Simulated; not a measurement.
# WS2/WSe2 (heterobilayer): the gap up the ladder of methods, part 2 of 2

Aim: the gap of WS2/WSe2 (heterobilayer) at several levels of theory on one structure, with the time that each takes.

Density functionals, hybrids and G0W0, plane waves, PAW. Known limits of the many-body steps: finite bands, screening cutoff and k mesh; no spin-orbit coupling in G0W0.

So far. Step 4 (HSE06 on the 9×9×1 mesh): Over mesh and listed points the gap is 1.385 eV, direct, at k = (0.333, 0.333, 0.000). HSE06 against PBE: 1.385 − 0.978 = +0.407 eV, with the same mesh, files and cutoff, and both edges at the same k points. Step 5 (G0W0@PBE, 9×9×1 mesh, 733 empty bands, screening to 90 …): Over 9 of 12 irreducible mesh points the G0W0 gap is 1.646 eV, direct, at k = (0.333, 0.333, 0.000). The PBE gap of this run on the mesh is 0.978 eV.

In doubt: masses and optical values from hybrid runs of this build are listed as unsure (step 6), which bears on the screening that GW takes from such a start.

## (6) G0W0@HSE06, 9×9×1 mesh, 340 empty bands, screening to 54 eV

This step: G0W0 on HSE06, plane waves, PAW.

File input.yaml:

```yaml
crystal:
  lattice:
    - [3.2169147064, 0.0, 0.0]
    - [-1.6084573532, 2.7859298575, 0.0]
    - [0.0, 0.0, 42.2]
  atoms:
    - { symbol: W, position: [0.3333333333, 0.6666666667, 0.4241976863] }
    - { symbol: S, position: [0.6666666667, 0.3333333333, 0.4610237451] }
    - { symbol: S, position: [0.6666666667, 0.3333333333, 0.3873417235] }
    - { symbol: W, position: [0.6666666667, 0.3333333333, 0.5721340865] }
    - { symbol: Se, position: [0.3333333333, 0.6666666667, 0.6126582765] }
    - { symbol: Se, position: [0.3333333333, 0.6666666667, 0.5316312001] }
  periodic: [true, true, false]
kpoints:
  mp_grid: { grid: [9, 9, 1] }
hamiltonian:
  xc: hse06
scf:
  occupations: { method: fixed }
gw:
  n_empty_bands: 340
  ecut_chi: 54
  qp_bands: [v2, c2]
  qp_kpoints: band_edges
  screening: { model: contour_deformation }
```

Started as:

```bash
dft run input.yaml --threads 3 --pin off --max-ram 92160MiB --backend cuda --events-out ev --progress --plain --runs-dir out --devices 1 --max-vram 13GiB  # rebuilt from the run's record
```

Numbers of over 12 decimals in the logs are rounded to 6 here.

The log of the run:

```text
GPUs: using 1 of 1 available (devices: 1).
[...]
GPU FFT provider: cuFFT
GPU libraries: cuBLAS 13.8.2, cuFFT 12.4.0, cuSOLVER 12.3.4
Crystal: 6 atoms, lattice volume = 378.201 Å³
Basis set: ecut = 420 eV, 7521 PW (Γ)
Bands: 44, of which v1, the nominal top of the filled ones, is band 36 counted from 1 (35 counted from 0)
Symmetry: 6 space group operations
[...]
k-points: 12 of 81 (time reversal used)
[...]
1    37     -2.8194   -13.2222    -3.4684   -17.2255  0.7690    -2.2792    -2.2846  root
     1    38     -2.7204   -13.5059    -3.7315   -17.8003  0.7758    -2.1519    -2.1575  root
[...]
11    35     -6.1705   -18.6077     0.5731   -18.2675  0.7750    -5.9382    -5.9376  root
    11    36     -5.4119   -18.2414     0.6453   -17.8171  0.7761    -5.1914    -5.1909  root
    11    37     -4.0265   -15.6486    -3.0850   -19.3596  0.7747    -3.3950    -3.4006  root
    11    38     -2.9105   -15.5787    -3.3916   -19.5335  0.7717    -2.3424    -2.3473  root
[key lines of the parts left out:]
Free energy (F): -33521.942217 eV
Fermi energy:    -5.411872 eV
```

Run time: 2.4 min. Hardware: 1 × NVIDIA H100 80GB HBM3 (shared by 6 runs) with 3 threads of AMD EPYC 7R13 (Zen 3), shared host; peak memory 3.2 GiB.

Numbers from this step:

```yaml
bands_summed: 376
plane_waves_in_the_screening_matrix: 297
g0w0_gap_over_the_corrected_points: 1.790 eV
k_of_the_valence_top: 0.3333, 0.3333, 0
k_of_the_conduction_bottom: 0.3333, 0.3333, 0
starting_gap_on_the_mesh: 1.385 eV
z_at_the_valence_top: 0.7761
z_at_the_conduction_bottom: 0.7747
least_direct_g0w0_gap_over_the_corrected_points: 1.790 eV
```

Over 7 of 12 irreducible mesh points the G0W0 gap is 1.790 eV, direct, at k = (0.333, 0.333, 0.000). The HSE06 gap of this run on the mesh is 1.385 eV. The two states that bound the G0W0 gap lie that far apart at the start, so the correction of the gap is 1.790 − 1.385 = +0.405 eV. G0W0@HSE06 against G0W0@PBE with 769 bands: 1.790 − 1.646 = +0.144 eV. The runs also differ in empty bands (733 and 340) and screening cutoff (eV) (90.0 and 54), so how much of this comes from the start alone is not known.

## (7) Gap and time by level

Each gap is the least one over the points named; times are wall times on shared hosts, not benchmarks. A G0W0 time includes the run's own self-consistent start. Runs with listed points see these and the mesh alone, so an edge that moves elsewhere is missed. Rows marked * are further runs, not shown as steps, whose inputs differ from the G0W0 step on the same start in the columns given; solver thresholds can differ too.

```
     level   mesh       files, cutoff  bands summed, screening                           points  gap (eV)            valence top      conduction bottom  least direct gap (eV)     time
       PBE  9×9×1  soft_2 PAW, 420 eV                        -                    mesh and path     0.978  (0.333, 0.333, 0.000)  (0.333, 0.333, 0.000)                  0.978    9.9 s
   PBE+SOC  9×9×1  soft_2 PAW, 420 eV                        -           mesh and listed points     0.735  (0.333, 0.333, 0.000)  (0.333, 0.333, 0.000)                  0.735     13 s
     HSE06  9×9×1  soft_2 PAW, 420 eV                        -           mesh and listed points     1.385  (0.333, 0.333, 0.000)  (0.333, 0.333, 0.000)                  1.385     51 s
 G0W0@PBE*  9×9×1  soft_2 PAW, 420 eV               339, 50 eV  9 of 12 irreducible mesh points     1.662  (0.333, 0.333, 0.000)  (0.333, 0.333, 0.000)                  1.662     38 s
  G0W0@PBE  9×9×1  soft_2 PAW, 420 eV               769, 90 eV  9 of 12 irreducible mesh points     1.646  (0.333, 0.333, 0.000)  (0.333, 0.333, 0.000)                  1.646  1.8 min
G0W0@HSE06  9×9×1  soft_2 PAW, 420 eV               376, 54 eV  7 of 12 irreducible mesh points     1.790  (0.333, 0.333, 0.000)  (0.333, 0.333, 0.000)                  1.790  2.4 min
```

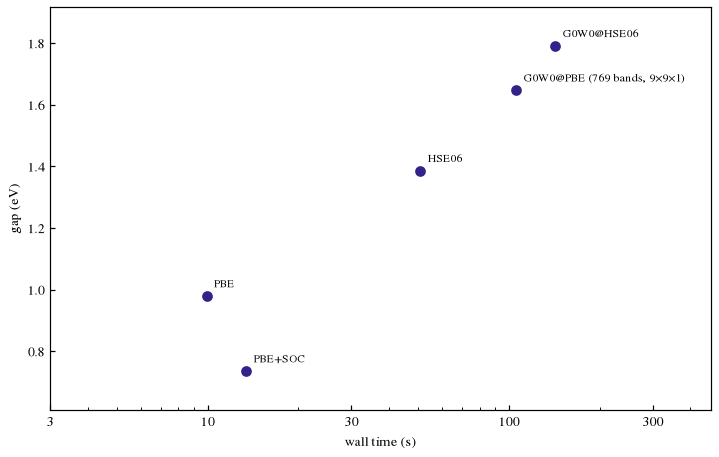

Gap against wall time for the runs shown as steps.

## (8) Results

| Quantity | Value |
| --- | --- |
| PBE, over mesh and path | 0.978 eV |
| PBE+SOC, over mesh and listed points | 0.735 eV |
| HSE06, over mesh and listed points | 1.385 eV |
| G0W0@PBE (769 bands, 9×9×1), over 9 of 12 irreducible mesh points | 1.646 eV |
| G0W0@HSE06, over 7 of 12 irreducible mesh points | 1.790 eV |
| known limits | finite bands, screening cutoff and k mesh; no spin-orbit coupling in G0W0 |

In words: The rows run from 0.735 eV (PBE+SOC) to 1.790 eV (G0W0@HSE06). They differ in bands and screening cutoff of G0W0 and the points over which the gap was sought as well as in level, so only pairs that share these are like for like. PBE+SOC against PBE: 0.735 − 0.978 = −0.243 eV, with the same mesh, set of files (read in its fully relativistic form for the spin-orbit run) and cutoff, and both edges at the same k points. The spin-orbit run sees mesh and listed points alone, so its gap is an upper bound: the coupling can move an edge off these points, the more so as this crystal has no centre of inversion, and the change over the zone, its sign included where it is small, is not known. HSE06 against PBE: 1.385 − 0.978 = +0.407 eV, with the same mesh, files and cutoff, and both edges at the same k points. G0W0@PBE (769 bands, 9×9×1) moves the gap of its own start on the mesh by 1.646 − 0.978 = +0.668 eV, between the same two levels. Both edges that PBE shows over mesh and path lie at k points where levels were corrected. Levels at other points were not corrected, so a lower G0W0 gap elsewhere in the zone is not ruled out. G0W0@HSE06 moves the gap of its own start on the mesh by 1.790 − 1.385 = +0.405 eV, between the same two levels. Both edges that HSE06 shows over mesh and listed points lie at k points where levels were corrected. Levels at other points were not corrected, so a lower G0W0 gap elsewhere in the zone is not ruled out. What spin-orbit coupling does to the G0W0 levels was not computed, so no sum with the G0W0 gap is formed. For G0W0@PBE: from 339 bands and 50 eV to 769 bands and 90 eV the gap moves by 1.646 − 1.662 = −0.016 eV; bands and screening cutoff rise together, so their parts are not told apart. Two runs can't test a law of convergence, so the limit is not known. The other G0W0 rows are shown at one basis each (376 bands), so their distance from the limit is not known here. For G0W0@PBE (769 bands, 9×9×1): the program's warnings for this run: eigensolver not converged. For the further run with 339 bands on the 9×9×1 mesh, the program warns: eigensolver not converged. The G0W0 runs are scalar-relativistic. No pair of G0W0 runs that differ in the mesh alone is shown (9×9×1 is a supercell whose nearest images lie 29 Å apart), so the error from the mesh is not known here. G0W0 is shown with one set of atomic data (soft_2 PAW), so the error from the files is not known here.

[Paths, hosts, dates, memory and timing lines, banners, echoed tables and standing remarks are left out of the program output.]

[Logs are printed without paths, hosts, clocks, repeated set-up lines and the standing remarks that a program may print on its own settings, such as how far it seeks lower states.]

[Runs of the session that timed out or met a known fault of the program may be left out.]

[Cells called generated may have been cut or substituted from an entry of the Crystallography Open Database or the Materials Project.]

[Hosts, paths, dates, database ids (printed as entryN), source tags and the programs' standing remarks are cut or masked in the printed files.]
